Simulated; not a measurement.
**Run report: C₂H₈AlN, single-point calculation**

System: C₂H₈AlN, multiplicity 3.
Method: UKS TPSS/def2-TZVP.

The geometry comes from this level: PBE0-D4/def2-SVP.

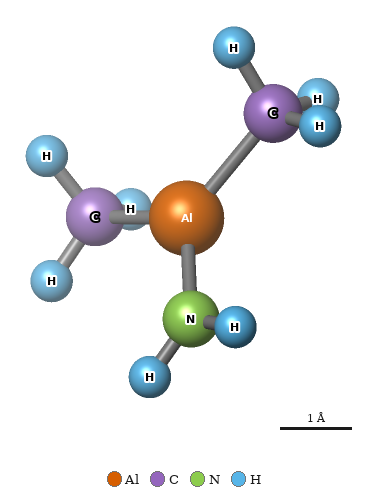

**Figure 1.** The input geometry (ball-and-stick view, seen at a tilt). Sticks mark near contacts. Bond lengths as drawn: Al–C 1.96 Å, Al–N 1.78 Å, C–H 1.10 Å and H–N 1.01 Å.

**Input**
```yaml
crystal:
  periodic: [false, false, false]
  atoms:
    - {symbol: Al, position_ang: [-0.095418, -0.163409, 0.001344]}
    - {symbol: C, position_ang: [1.862399, -0.216747, -0.014245]}
    - {symbol: C, position_ang: [-1.107412, 1.513514, 0.008766]}
    - {symbol: N, position_ang: [-0.990544, -1.700887, 0.007407]}
    - {symbol: H, position_ang: [2.268042, -1.241163, -0.026325]}
    - {symbol: H, position_ang: [2.280427, 0.294918, 0.870131]}
    - {symbol: H, position_ang: [2.267585, 0.310515, -0.895420]}
    - {symbol: H, position_ang: [-2.198753, 1.361367, 0.026949]}
    - {symbol: H, position_ang: [-0.872918, 2.122485, -0.881685]}
    - {symbol: H, position_ang: [-0.844099, 2.132910, 0.883627]}
    - {symbol: H, position_ang: [-0.568817, -2.622687, 0.005351]}
    - {symbol: H, position_ang: [-2.000491, -1.790825, 0.014090]}
basis:
  gaussian: {orbitals: def2-TZVP, point_charges: [{charge: -1.00, position_ang: [5.046, -0.207, 0.659]}]}
magnetization: {spin_polarized: true, initial_magnetization: 2}
hamiltonian: {xc: {name: TPSS}}
scf: {omitted_lower_state_checks: [starts]}
output: {forces: true}
```

Launch command:
```bash
dft run in.yaml --threads 2 --pin off --events-out ev --progress --plain --max-ram 4352MiB
```

**The program's output**
```
Error: YAML parse error: error: line 19 column 19: hamiltonian.xc: no functional is named "TPSS"; the names, which are not case-sensitive, are SVWN5, SPW92, PBE, PBE0, PBEsol, revPBE, revPBE0, RPBE, rPW86-PBE, HSE06, wPBEh, LC-wPBE, HISS, HF, BLYP, B3LYP, B3LYP5, BHLYP, CAM-B3LYP, r2SCAN, r2SCANh, r2SCAN0, r2SCAN50, B97, wB97, wB97X, wB97X-V, B97M-V, wB97M-V, B2PLYP, B2GP-PLYP, PBE0-DH, PBE-QIDH
  --> <input>:19:19
   |
17 |   gaussian: {orbitals: def2-TZVP, point_charges: [{charge: -1.00, position_ang: [5.…
18 | magnetization: {spin_polarized: true, initial_magnetization: 2}
19 | hamiltonian: {xc: {name: TPSS}}
   |                   ^ hamiltonian.xc: no functional is named "TPSS"; the names, which are not case-sensitive, are SVWN5, SPW92, PBE, PBE0, PBEsol, revPBE, revPBE0, RPBE, rPW86-PBE, HSE06, wPBEh, LC-wPBE, HISS, HF, BLYP, B3LYP, B3LYP5, BHLYP, CAM-B3LYP, r2SCAN, r2SCANh, r2SCAN0, r2SCAN50, B97, wB97, wB97X, wB97X-V, B97M-V, wB97M-V, B2PLYP, B2GP-PLYP, PBE0-DH, PBE-QIDH
20 | scf: {omitted_lower_state_checks: [starts]}
21 | output: {forces: true}
   |
```

**What the run reported**

| quantity | value |
| --- | --- |
| outcome | refused by the program |
| hardware | 2 threads of Intel Xeon, 54 GiB of memory available, shared host |

The input was spoiled on purpose: method. The program refused the input: “YAML parse error: error: line 19 column 19: hamiltonian.xc: no functional is named "TPSS" …”

The run behind this (12 atoms in its input) lasted 0.05 s of wall time on 2 threads of Intel Xeon 6975P-C. The machine was shared, and the program was a development build.
